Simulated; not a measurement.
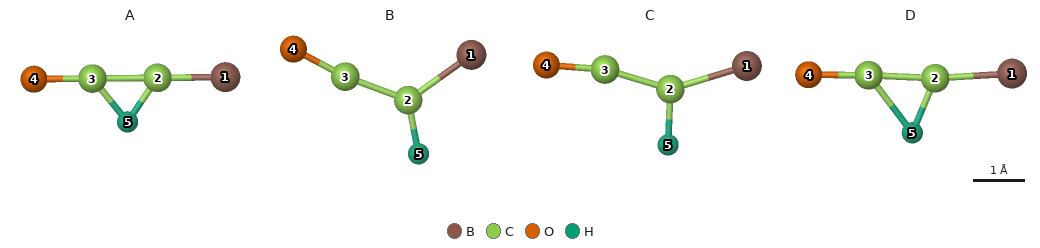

4 geometries from one relaxation of C₂HBO, in shuffled order. A ball-and-stick model, seen at a tilt.



All numbers below come from RKS PBE-D4/def2-SVP. (force threshold 0.03 eV/Å; at most 250 steps)

Put them in the order of the run, from the start to the converged end.

Answer. A, D, C, B. They are steps 0, 2, 4, 10, at +75.1 kcal/mol, +27.8 kcal/mol, +7.59 kcal/mol relative to the last. After 10 geometry steps the energy has fallen by 75.1 kcal/mol. The largest force component goes from 8.1 to 0.026 eV/Å. The largest move after the best rigid fit is that of H5, 0.89 Å. Largest moves by element: H 0.89 Å, O 0.60 Å, B 0.53 Å, C 0.48 Å. Some distances before and after: C3–H5 1.119 → 2.134 Å, B1–C2 1.341 → 1.537 Å, C2–C3 1.284 → 1.333 Å, C2–H5 1.060 → 1.104 Å. Among the angles between lasting bonds that change: C3–C2–H5 56.1° → 122.0°, B1–C2–C3 180.0° → 123.0°, B1–C2–H5 123.9° → 115.0°. The run took 8 s on 2 threads of Intel Xeon Platinum 8223CL @ 3.00GHz, with other jobs on the host.
